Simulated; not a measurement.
# A two-dimensional sheet of C of the honeycomb type: buckling against lattice constant

A grid of calculations on a two-dimensional sheet of C of the honeycomb type (2 atoms in the cell), to see where the energy is lowest and how it rises around there.

Computed with an electronic-structure code (DFT PBE, scalar-relativistic, plane waves, PAW, unless a step's input says otherwise).

28 further runs of the same task are left out: 28 set aside as unsound or not needed.

## Step 1: The system as given

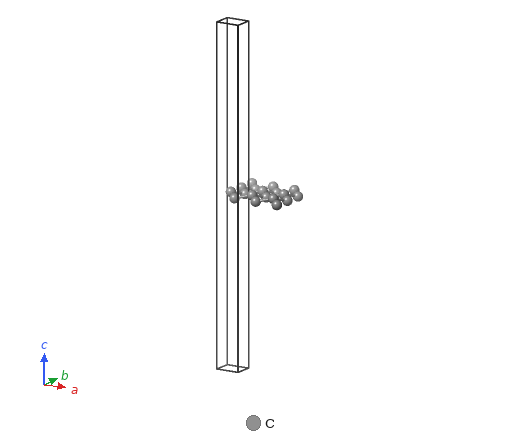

The starting structure, seen slightly off an axis (carbon grey). 3×3×1 cells are drawn.

Structure file:

```
C
1.0
     2.57953    0.00000    0.00000
    -1.28976    2.23393    0.00000
     0.00000    0.00000   28.00000
C
2
Direct
  0.33333 0.66667 0.50543
  0.66667 0.33333 0.49457
```

## Step 2: Quick check of gap, pressure and forces

input.yaml reads:

```yaml
crystal:
  lattice:
    - [2.5795255378, 0.0, 0.0]
    - [-1.2897627689, 2.2339346454, 0.0]
    - [0.0, 0.0, 28.0]
  atoms:
    - { symbol: C, position: [0.3333333333, 0.6666666667, 0.5054285714] }
    - { symbol: C, position: [0.6666666667, 0.3333333333, 0.4945714286] }
  periodic: [true, true, false]
basis:
  ecutwfc: 420
kpoints:
  mp_grid: { grid: [9, 9, 1] }
hamiltonian:
  xc: pbe
scf:
  occupations: { method: gaussian, width: 0.1 }
output:
  forces: true
  stress: true
  eigenvalues: true
```

On the command line:

```sh
$ dft run input.yaml --threads 1 --pin off --max-ram 3072MiB --backend cpu --events-out ev --progress --plain --runs-dir out
```

Standard output, cut to the lines that bear on the results:

```text
Warning: RAYON_NUM_THREADS=1 ignored (pool sized by the plan → 1); use --threads N
[...]
Pseudopotentials: kind: paw
Pseudopotential: C, paw, valence charge 4, recommended cutoff 420 eV (normal), C.paw
Functional definition: PBE
[...]
Crystal: 2 atoms, lattice volume = 161.350 Å³
Basis set: ecut = 420 eV, 3255 PW (Γ), exchange–correlation on 36×36×384 points (8 copies of the dense FFT grid, shifted against one another)
Bands: 8, of which v1, the nominal top of the filled ones, is band 4 counted from 1 (3 counted from 0)
Symmetry: 12 space group operations
Space group: P-3m1 (ITA 164), of the structure as read, at distance tolerance 5.4e-5 Å
k-points: 12 of 81
[...]
SCF converged after 6 iterations
Free energy (F): -500.860184 eV
[...]
E sigma→0 (E₀):  -500.858791 eV
Entropy (-TS):   -0.002786 eV (-1.393 meV/atom)
Fermi energy:    -4.857639 eV
[...]
--- Forces (eV/Å), atoms counted from 1 ---
  atom   1  C     -0.00000000    -0.00000000    -4.97553325
  atom   2  C      0.00000000     0.00000000     4.97553325
[...]
--- 2D stress c σ (N/m, compression-positive) ---
      -13.810787      -0.000000      -0.000000
       -0.000000     -13.810787      -0.000000
        0.000000       0.000000       0.000000
  P = ½ c Tr σ = -13.8108 N/m
--- Band table (eV; the first three rows and the last of 12) ---
  k-point 0: bands = ["-22.8534", "-11.2673", "-7.0503", "-7.0503", "-1.5586 (-1.5585°)", "-0.2194 (-0.2249°)", "0.2380", "0.4706"]
[...]
  ° read free of the cell's end (the report's vacuum.weakly_bound_levels)
```

It took 1.5 s on 1 thread of Intel Xeon Platinum 8259CL at 2.50GHz (Skylake/Cascade Lake), shared host; peak memory 0.38 GiB.

From the probe: largest force 4.98 eV/Å, gap on this mesh 0.00 eV. With stress or forces this large, a rough relaxation on a coarse mesh goes ahead of the careful one.

## Step 3: Coarse relaxation

Edit input.yaml of step 2 so:

```diff
@@ -21 +21,6 @@
   eigenvalues: true
+relax:
+  adjacent_minimum: "off"
+  f_tol: 0.05
+  max_steps: 80
+  cell: { stress_2d_tol: 0.02 }
```

On the command line:

```sh
$ dft run input.yaml --threads 1 --pin off --max-ram 3072MiB --backend cpu --events-out ev --progress --plain --runs-dir out
```

Standard output:

```text
Warning: RAYON_NUM_THREADS=1 ignored (pool sized by the plan → 1); use --threads N
Engine: dft, x86_64-unknown-linux-gnu
Pseudopotentials: kind: paw
Pseudopotential: C, paw, valence charge 4, recommended cutoff 420 eV (normal), C.paw
Functional definition: PBE
  parameter kappa = 0.804
  parameter beta = 0.06672455060314922
  exchange = pbe_x(kappa = kappa, mu = beta*pi^2/3)
  correlation = pbe_c(beta = beta)
Crystal: 2 atoms, lattice volume = 161.350 Å³
Basis set: ecut = 420 eV, 3255 PW (Γ), exchange–correlation on 36×36×384 points (8 copies of the dense FFT grid, shifted against one another)
Bands: 8, of which v1, the nominal top of the filled ones, is band 4 counted from 1 (3 counted from 0)
Symmetry: 12 space group operations
Space group: P-3m1 (ITA 164), of the structure as read, at distance tolerance 5.4e-5 Å
k-points: 12 of 81
Non-local potential: C, projectors of the file, l = 0: 2, l = 1: 2, l = 2: 1
PAW form: soft (Blöchl's): semilocal exchange-correlation on the pseudo side does not see the compensation charge
PAW one-centre angular grid: C, 110 points (default); XC on 64 Gauss nodes
Initial density: superposition of atomic densities (neutral atoms: chi_scale 0, normalization atom), corrected by the library's trained network
Initial wavefunctions: pseudopotential atomic-orbital guess
Functional: x = pbe(κ = 0.804, μ = 0.2195149727645171), c = pbe(β = 0.06672455060314922)
SCF iter   1: F=—  HF=-500.859492 eV  |F-HF|=—  |Δ(HF+E_count)|=         —  Δρ=1.30e-3  dr2=1.96e-3  ethr=1.77e-3  ⟨swp⟩=7.7  Hψ=936  notcnv=0
preconditioner: auto → LDOS  [metal: Δε(μ)=0.000 eV  Ē_g=14.935 eV  σ=0.100 eV  W_gap=0.00  n_scr=14 (ndim 8)  ℏωp=8.3 eV  f_vac=0.836  D(μ)=0.56/eV (n_scr^D=6)  β→1.0]
SCF iter   2: F=—  HF=-500.860048 eV  |F-HF|=—  |Δ(HF+E_count)|=   5.56e-4  Δρ=2.51e-4  dr2=7.86e-5  ethr=2.45e-5  ⟨swp⟩=3.2  Hψ=320  notcnv=0
SCF iter   3: F=—  HF=-500.860176 eV  |F-HF|=—  |Δ(HF+E_count)|=   1.27e-4  Δρ=8.56e-5  dr2=6.69e-6  ethr=9.82e-7  ⟨swp⟩=3.1  Hψ=207  notcnv=0
SCF iter   4: F=—  HF=-500.860184 eV  |F-HF|=—  |Δ(HF+E_count)|=   8.17e-6  Δρ=1.19e-5  dr2=2.70e-7  ethr=8.36e-8  ⟨swp⟩=2.8  Hψ=174  notcnv=0
iter 5 did not close the SCF: its close was put off for the readings that it lacked (scf_convergence_deferred on its scf_iter line)
SCF iter   5: F=-500.860184 eV  HF=-500.860184 eV  |F-HF|=4.35e-8  |Δ(HF+E_count)|=   2.85e-7  Δρ=1.40e-6  dr2=2.01e-9  ethr=3.37e-9  ⟨swp⟩=3.0  Hψ=164  notcnv=0
iter 6 did not close the SCF: its close was put off until two iterations running show no level that it waits for move by more than its bar (scf_convergence_deferred on its scf_iter line)
SCF iter   6: F=-500.860184 eV  HF=-500.860184 eV  |F-HF|=1.62e-9  |Δ(HF+E_count)|=   4.20e-8  Δρ=1.42e-7  dr2=3.07e-11  ethr=2.51e-11  ⟨swp⟩=8.4  Hψ=699  notcnv=0
iter 7 did not close the SCF: its close was put off until two iterations running show no level that it waits for move by more than its bar (scf_convergence_deferred on its scf_iter line)
SCF iter   7: F=-500.860184 eV  HF=-500.860184 eV  |F-HF|=3.64e-12  |Δ(HF+E_count)|=   1.63e-9  Δρ=1.37e-8  dr2=2.84e-13  ethr=1.00e-12  ⟨swp⟩=1.6  Hψ=366  notcnv=0
SCF iter   8: F=-500.860184 eV  HF=-500.860184 eV  |F-HF|=4.89e-12  |Δ(HF+E_count)|=  2.39e-12  Δρ=1.31e-9  dr2=1.29e-15  ethr=1.00e-12  ⟨swp⟩=1.5  Hψ=260  notcnv=0
SCF 1 converged in 8 iterations: F = -500.860184 eV  dr2 = 1.29e-15
relax step   1: F+E_penalty+E_count = -500.86018402 eV  Δ(F+E_penalty+E_count) = +0.000e0 eV  max|allowed force component| = 4.976e0 eV/Å  Δτ_max = 0.0000 Å  P = -13.811 N/m  Ω = 161.350 Å³  fix = [c, alpha, beta]  reactions: c -0.000 N/m  (8 SCF iters, dr2 threshold 1.00e-7 eV, accepted)
Crystal: 2 atoms, lattice volume = 164.460 Å³
Basis set: ecut = 420 eV, 3303 PW (Γ), exchange–correlation on 36×36×384 points (8 copies of the dense FFT grid, shifted against one another)
Initial density: handed on by an earlier stage of this run
Initial wavefunctions: those handed on with the density
iter 1 solved again at ethr=1.21e-3 eV; its pass at ethr=3.10e-3 eV (dr2=9.67e-2 eV) is discarded
SCF iter   1: F=—  HF=-501.458939 eV  |F-HF|=—  |Δ(HF+E_count)|=         —  Δρ=1.36e-2  dr2=9.57e-2  ethr=1.21e-3  ⟨swp⟩=1.5  Hψ=1048  notcnv=0
preconditioner: auto → LDOS  [metal: Δε(μ)=0.000 eV  Ē_g=15.208 eV  σ=0.100 eV  W_gap=0.00  n_scr=14 (ndim 8)  ℏωp=8.2 eV  f_vac=0.843  D(μ)=0.56/eV (n_scr^D=6)  β→1.0]
SCF iter   2: F=—  HF=-501.444163 eV  |F-HF|=—  |Δ(HF+E_count)|=   1.48e-2  Δρ=3.18e-3  dr2=9.67e-3  ethr=1.20e-3  ⟨swp⟩=3.4  Hψ=225  notcnv=0
SCF iter   3: F=—  HF=-501.440723 eV  |F-HF|=—  |Δ(HF+E_count)|=   3.44e-3  Δρ=2.88e-4  dr2=4.51e-5  ethr=1.21e-4  ⟨swp⟩=3.3  Hψ=219  notcnv=0
SCF iter   4: F=—  HF=-501.440743 eV  |F-HF|=—  |Δ(HF+E_count)|=   2.00e-5  Δρ=3.65e-5  dr2=1.05e-6  ethr=5.64e-7  ⟨swp⟩=2.8  Hψ=172  notcnv=0
iter 5 did not close the SCF: its close was put off until two iterations running show no level that it waits for move by more than its bar (scf_convergence_deferred on its scf_iter line)
SCF iter   5: F=-501.440752 eV  HF=-501.440751 eV  |F-HF|=8.02e-7  |Δ(HF+E_count)|=   8.13e-6  Δρ=6.84e-6  dr2=7.50e-8  ethr=2.50e-9  ⟨swp⟩=14.2  Hψ=772  notcnv=0
iter 6 did not close the SCF: its close was put off until two iterations running show no level that it waits for move by more than its bar (scf_convergence_deferred on its scf_iter line)
SCF iter   6: F=-501.440752 eV  HF=-501.440752 eV  |F-HF|=4.83e-8  |Δ(HF+E_count)|=   7.68e-7  Δρ=5.57e-7  dr2=2.50e-10  ethr=9.38e-10  ⟨swp⟩=7.1  Hψ=592  notcnv=0
iter 7 did not close the SCF: its close was put off until two iterations running show no level that it waits for move by more than its bar (scf_convergence_deferred on its scf_iter line)
SCF iter   7: F=-501.440752 eV  HF=-501.440752 eV  |F-HF|=5.68e-10  |Δ(HF+E_count)|=   4.78e-8  Δρ=7.31e-8  dr2=7.26e-12  ethr=3.13e-12  ⟨swp⟩=3.5  Hψ=472  notcnv=0
SCF iter   8: F=-501.440752 eV  HF=-501.440752 eV  |F-HF|=9.49e-12  |Δ(HF+E_count)|=  5.69e-10  Δρ=1.05e-8  dr2=8.35e-14  ethr=1.00e-12  ⟨swp⟩=1.9  Hψ=347  notcnv=0
SCF 2 converged in 8 iterations: F = -501.440752 eV  dr2 = 8.35e-14
relax step   2: F+E_penalty+E_count = -501.44075200 eV  Δ(F+E_penalty+E_count) = -5.806e-1 eV  max|allowed force component| = 1.409e0 eV/Å  Δτ_max = 0.1955 Å  P = -17.588 N/m  Ω = 164.460 Å³  energy of the carried Pulay correction = -1.304e-3 eV  fix = [c, alpha, beta]  reactions: c -0.000 N/m  (8 SCF iters, dr2 threshold 2.00e-7 eV, accepted)
Crystal: 2 atoms, lattice volume = 154.139 Å³
Basis set: ecut = 420 eV, 3051 PW (Γ), exchange–correlation on 36×36×384 points (8 copies of the dense FFT grid, shifted against one another)
iter 1 solved again at ethr=9.99e-4 eV; its pass at ethr=3.10e-3 eV (dr2=7.99e-2 eV) is discarded
SCF iter   1: F=—  HF=-501.844676 eV  |F-HF|=—  |Δ(HF+E_count)|=         —  Δρ=7.60e-3  dr2=8.19e-2  ethr=9.99e-4  ⟨swp⟩=1.8  Hψ=933  notcnv=0
preconditioner: auto → LDOS  [metal: Δε(μ)=0.000 eV  Ē_g=16.252 eV  σ=0.100 eV  W_gap=0.00  n_scr=14 (ndim 8)  ℏωp=8.5 eV  f_vac=0.841  D(μ)=0.56/eV (n_scr^D=6)  β→1.0]
SCF iter   2: F=—  HF=-501.806924 eV  |F-HF|=—  |Δ(HF+E_count)|=   3.78e-2  Δρ=2.10e-3  dr2=2.89e-3  ethr=9.99e-4  ⟨swp⟩=4.8  Hψ=271  notcnv=0
SCF iter   3: F=—  HF=-501.810121 eV  |F-HF|=—  |Δ(HF+E_count)|=   3.20e-3  Δρ=3.11e-4  dr2=1.31e-4  ethr=3.61e-5  ⟨swp⟩=2.8  Hψ=291  notcnv=0
SCF iter   4: F=—  HF=-501.810392 eV  |F-HF|=—  |Δ(HF+E_count)|=   2.71e-4  Δρ=5.63e-5  dr2=4.55e-6  ethr=1.64e-6  ⟨swp⟩=2.8  Hψ=194  notcnv=0
iter 5 did not close the SCF: its close was put off until two iterations running show no level that it waits for move by more than its bar (scf_convergence_deferred on its scf_iter line)
SCF iter   5: F=-501.810401 eV  HF=-501.810401 eV  |F-HF|=3.07e-7  |Δ(HF+E_count)|=   9.06e-6  Δρ=7.23e-6  dr2=5.01e-8  ethr=2.50e-9  ⟨swp⟩=13.8  Hψ=842  notcnv=0
iter 6 did not close the SCF: its close was put off until two iterations running show no level that it waits for move by more than its bar (scf_convergence_deferred on its scf_iter line)
SCF iter   6: F=-501.810401 eV  HF=-501.810401 eV  |F-HF|=3.36e-8  |Δ(HF+E_count)|=   2.84e-7  Δρ=9.69e-7  dr2=8.58e-10  ethr=6.26e-10  ⟨swp⟩=5.5  Hψ=563  notcnv=0
iter 7 did not close the SCF: its close was put off until two iterations running show no level that it waits for move by more than its bar (scf_convergence_deferred on its scf_iter line)
SCF iter   7: F=-501.810401 eV  HF=-501.810401 eV  |F-HF|=1.18e-9  |Δ(HF+E_count)|=   3.25e-8  Δρ=1.12e-7  dr2=1.13e-11  ethr=1.07e-11  ⟨swp⟩=3.5  Hψ=481  notcnv=0
SCF iter   8: F=-501.810401 eV  HF=-501.810401 eV  |F-HF|=5.91e-12  |Δ(HF+E_count)|=   1.18e-9  Δρ=8.09e-9  dr2=3.91e-14  ethr=1.00e-12  ⟨swp⟩=2.3  Hψ=374  notcnv=0
SCF 3 converged in 8 iterations: F = -501.810401 eV  dr2 = 3.91e-14
relax step   3: F+E_penalty+E_count = -501.81040113 eV  Δ(F+E_penalty+E_count) = -3.696e-1 eV  max|allowed force component| = 6.965e-2 eV/Å  Δτ_max = 0.0456 Å  P = -8.122 N/m  Ω = 154.139 Å³  energy of the carried Pulay correction = +3.123e-3 eV  fix = [c, alpha, beta]  reactions: c -0.000 N/m  (8 SCF iters, dr2 threshold 2.00e-7 eV, accepted)
[... 16 lines left out ...]
relax step   4: F+E_penalty+E_count = -501.87174596 eV  Δ(F+E_penalty+E_count) = -6.134e-2 eV  max|allowed force component| = 5.780e-2 eV/Å  Δτ_max = 0.0004 Å  P = +2.019 N/m  Ω = 146.269 Å³  energy of the carried Pulay correction = +6.699e-3 eV  fix = [c, alpha, beta]  reactions: c +0.000 N/m  (8 SCF iters, dr2 threshold 2.00e-7 eV, accepted)
[... 15 lines left out ...]
relax step   5: F+E_penalty+E_count = -501.87432446 eV  Δ(F+E_penalty+E_count) = -2.578e-3 eV  max|allowed force component| = 7.596e-4 eV/Å  Δτ_max = 0.0018 Å  P = +0.015 N/m  Ω = 147.658 Å³  energy of the carried Pulay correction = +6.055e-3 eV  fix = [c, alpha, beta]  reactions: c +0.000 N/m  (7 SCF iters, dr2 threshold 2.00e-7 eV, accepted)
[... 9 lines left out ...]
relax step   6: F+E_penalty+E_count = -501.87102895 eV  Δ(F+E_penalty+E_count) = +3.296e-3 eV  max|allowed force component| = 7.589e-4 eV/Å  Δτ_max = 0.0000 Å  P = -0.139 N/m  Ω = 147.658 Å³  fix = [c, alpha, beta]  reactions: c -0.000 N/m  stress off target by 1.39e-1 N/m on what of the cell is left free  SCF on the basis re-selected at this cell (its energy is not comparable with the rows above)  (5 SCF iters)
[... 16 lines left out ...]
relax step   7: F+E_penalty+E_count = -501.87108099 eV  Δ(F+E_penalty+E_count) = -5.204e-5 eV  max|allowed force component| = 6.790e-5 eV/Å  Δτ_max = 0.0000 Å  P = -0.002 N/m  Ω = 147.561 Å³  energy of the carried Pulay correction = +3.683e-5 eV  fix = [c, alpha, beta]  reactions: c -0.000 N/m  (7 SCF iters, dr2 threshold 4.53e-8 eV, accepted)
iter 1 solved again at ethr=2.35e-7 eV; its pass at ethr=3.10e-3 eV (dr2=1.88e-5 eV) is discarded
SCF iter   1: F=—  HF=-501.871042 eV  |F-HF|=—  |Δ(HF+E_count)|=         —  Δρ=8.26e-7  dr2=1.26e-10  ethr=2.35e-7  ⟨swp⟩=4.8  Hψ=1311  notcnv=0
eigensolver tolerance schedule: the retry pair's looser diagonalisation over-reported the residual by 149565.07 of it (diagonalisation noise at an unbounded share of the residual, at the tolerance the schedule requests for it); recorded, not acted on — ethr = c·dr2/N_el stays at c = 1.0e-1
preconditioner: auto → LDOS  [metal: Δε(μ)=0.000 eV  Ē_g=16.156 eV  σ=0.100 eV  W_gap=0.00  n_scr=14 (ndim 8)  ℏωp=8.6 eV  f_vac=0.844  D(μ)=0.56/eV (n_scr^D=6)  β→1.0]
SCF iter   2: F=—  HF=-501.871066 eV  |F-HF|=—  |Δ(HF+E_count)|=   2.36e-5  Δρ=3.37e-7  dr2=4.57e-11  ethr=1.57e-12  ⟨swp⟩=5.2  Hψ=273  notcnv=0
SCF iter   3: F=—  HF=-501.871066 eV  |F-HF|=—  |Δ(HF+E_count)|=  3.04e-10  Δρ=1.06e-7  dr2=4.37e-12  ethr=1.00e-12  ⟨swp⟩=2.0  Hψ=111  notcnv=0
SCF iter   4: F=-501.871066 eV  HF=-501.871066 eV  |F-HF|=7.56e-12  |Δ(HF+E_count)|=  4.37e-11  Δρ=1.19e-8  dr2=1.47e-13  ethr=1.00e-12  ⟨swp⟩=12.1  Hψ=696  notcnv=0
SCF 8 converged in 4 iterations: F = -501.871066 eV  dr2 = 1.47e-13
relax step   8: F+E_penalty+E_count = -501.87106594 eV  Δ(F+E_penalty+E_count) = +1.505e-5 eV  max|allowed force component| = 6.790e-5 eV/Å  Δτ_max = 0.0000 Å  P = -0.003 N/m  Ω = 147.561 Å³  fix = [c, alpha, beta]  reactions: c -0.000 N/m  stress off target by 2.77e-3 N/m on what of the cell is left free  SCF on the basis re-selected at this cell (its energy is not comparable with the rows above)  (4 SCF iters)
basis re-selected at this cell: Δ(F+E_penalty+E_count) = +1.505e-5 eV, ΔP = -0.001 N/m vs the last step (what re-selecting the basis moved, of the pressure what is left beyond the Pulay correction that the steps carried, after the strain that the cell walked since its last selection, with what the two solves' SCF thresholds leave and, on support functions, any second-order correction that the steps lacked; it is no measure of the basis error at this ecutwfc). This SCF's stress stands 2.77e-3 N/m from its target on what of the cell is left free (relax.cell.stress_2d_tol is 2.00e-2 N/m) and its largest allowed force component is 6.79e-5 eV/Å (relax.f_tol is 5.00e-2 eV/Å): within both
SCF converged after 4 iterations
Free energy (F): -501.871066 eV
Harris-Foulkes:  -501.871066 eV  (|F-HF|=7.56e-12)
Internal energy: -501.868280 eV  (E = F + TS)
E sigma→0 (E₀):  -501.869673 eV
Entropy (-TS):   -0.002786 eV (-1.393 meV/atom)
Fermi energy:    -4.247464 eV
--- Per-component energies (eV) ---
  E_band       = -107.132524
  E_kinetic    = 181.594563
  E_local      = -7292.034368  (includes V_loc(G=0)·N_el)
  E_nonlocal   = 54.565026
  E_hartree    = 3540.528697
  E_xc         = -95.906444
  E_vxc        = -118.722588  (∫ρ·V_xc dr)
  E_paw        = -198.676044  (= ΣΔE_a)
  E_vpaw       = -13.592557  (= ΣTr[D̂ρ^β])
  E_aug_tail   = 0.000015  (compensation charges beyond the density's cutoff)
  E_ewald      = 3308.060275
  E_smearing   = -0.002786  (= −TS)
  E_closure    = 0.000000  (closes the sum)
  Σ components = -501.871066   (vs F -501.871066, Δ=0.00e0)
--- Forces (eV/Å), atoms counted from 1 ---
  atom   1  C      0.00000000    -0.00000000    -0.00006790
  atom   2  C      0.00000000     0.00000000     0.00006790
  max |Σ_I F_I| component: 7.40e-17 eV/Å
--- 2D stress c σ (N/m, compression-positive) ---
       -0.002772      -0.000000      -0.000000
        0.000000      -0.002772      -0.000000
       -0.000000      -0.000000      -0.000000
  P = ½ c Tr σ = -0.0028 N/m
--- Band table (eV; the first three rows and the last of 12) ---
  k-point 0: bands = ["-23.7620", "-11.8614", "-7.2960", "-7.2960", "-0.9837 (-0.9837°)", "-0.2196 (-0.2250°)", "0.2989", "0.4591"]
  k-point 1: bands = ["-23.4711", "-11.5139", "-8.4119", "-7.8680", "-0.5881 (-0.5882°)", "0.1817 (0.1766°)", "0.7044", "0.8634"]
  k-point 2: bands = ["-22.6041", "-10.9594", "-10.4890", "-9.0223", "0.5975 (0.5975°)", "1.3797 (1.3754°)", "1.9210", "2.0735"]
  k-point 11: bands = ["-16.8503", "-16.8503", "-14.8091", "-4.2475", "-4.2475", "6.3651", "8.6171", "8.6171"]
  ° read free of the cell's end (the report's vacuum.weakly_bound_levels)
--- Relaxed structure (6 steps of the walk, 6 accepted, 2 SCFs on fresh bases) ---
  F+E_penalty+E_count = -501.87106594 eV   max|allowed force component| = 6.790e-5 eV/Å   (the final SCF, on the basis selected at the relaxed cell)
  cell:  # Å, volume = 147.5610 Å³
    - [2.4668431140260245, 1.2167357776533525e-34, -1.760635320416561e-80]
    - [-1.2334215570130123, 2.1363488038972496, -1.7965638166497148e-80]
    - [-1.9111184692596812e-79, -3.35518684512991e-79, 28.0]
  atoms:
    - { symbol: C, position: [0.3333333333333333, 0.6666666666666666, 0.5000000723677571] }
    - { symbol: C, position: [0.6666666666666666, 0.3333333333333333, 0.4999999276322427] }
```

Run time: 14 s. Hardware: 1 thread of Intel Xeon Platinum 8259CL at 2.50GHz (Skylake/Cascade Lake), shared host; peak memory 0.4 GiB.

The steps of the relaxation:

```
step  E - E(step 1) (eV/cell)  largest force component (eV/Å)  pressure (GPa)  volume (Å³)
   1                   0.0000                          4.9755             n/a       161.35
   2                  -0.5806                          1.4086             n/a       164.46
   3                  -0.9502                          0.0696             n/a       154.14
   4                  -1.0116                          0.0578             n/a       146.27
   5                  -1.0141                          0.0008             n/a       147.66
   6                  -1.0108                          0.0008             n/a       147.66
   7                  -1.0109                          0.0001             n/a       147.56
   8                  -1.0109                          0.0001             n/a       147.56
```

Step 1 is the start. Steps 6, 8 each repeat the geometry before them on a plane-wave basis chosen anew, so the energy can jump there without any move.

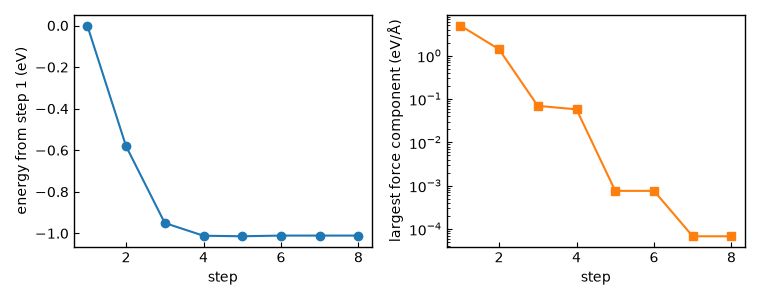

Energy and largest force along the relaxation.

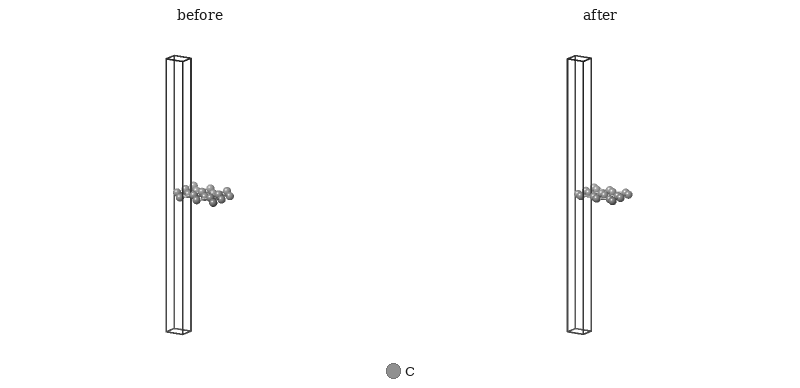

Before and after, at one scale.

|  | before | after | change |
| --- | --- | --- | --- |
| a (Å) | 2.580 | 2.467 | -4.4 % |
| b (Å) | 2.580 | 2.467 | -4.4 % |
| shortest distance (Å) | 1.520 | 1.424 | -6.3 % |
| space group (0.01 Å) | P-3m1 | P6/mmm | changed |

[end of part 1 of 4]
